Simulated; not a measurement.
# Relaxation around Ti on the C site in C

Ti on the C site in C, a crystal with space group Fd3̄m: charge state +1, in a supercell of 128 atoms whose total spin moment was set to 1 μB. The atoms were relaxed with PBEsol.

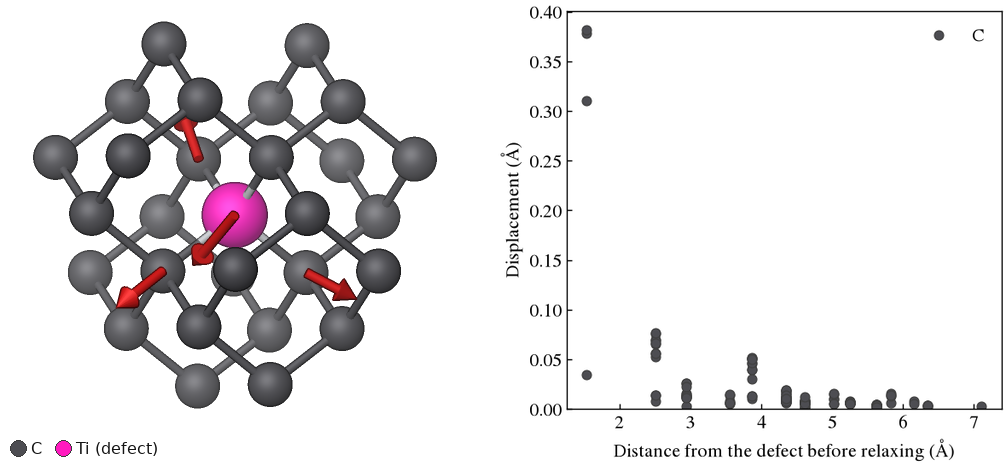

Left: the surroundings of the defect before relaxing, with arrows 3 times as long as the displacements. Right: how far each other atom moves.

The nearest neighbours of the Ti atom are four C. Their distance from it grows from 1.54 to 1.87 Å on average. They don't all do so alike: afterwards they lie between 1.81 and 2.06 Å away. One C from farther out comes as near as that, 2.18 Å away. Ti itself leaves the site's centre by 0.49 Å. The largest displacement of another atom is 0.38 Å; beyond 5.0 Å, half the shortest distance between a defect and its periodic image, no atom moves by more than 0.02 Å.

The run (relaxation of atoms, PBEsol, spin-polarised, TiC127, 128 atoms, charge +1, k-mesh 1×1×1, cutoff 420 eV) took 5.7 min on 4 threads of Arm Neoverse V2, shared host.
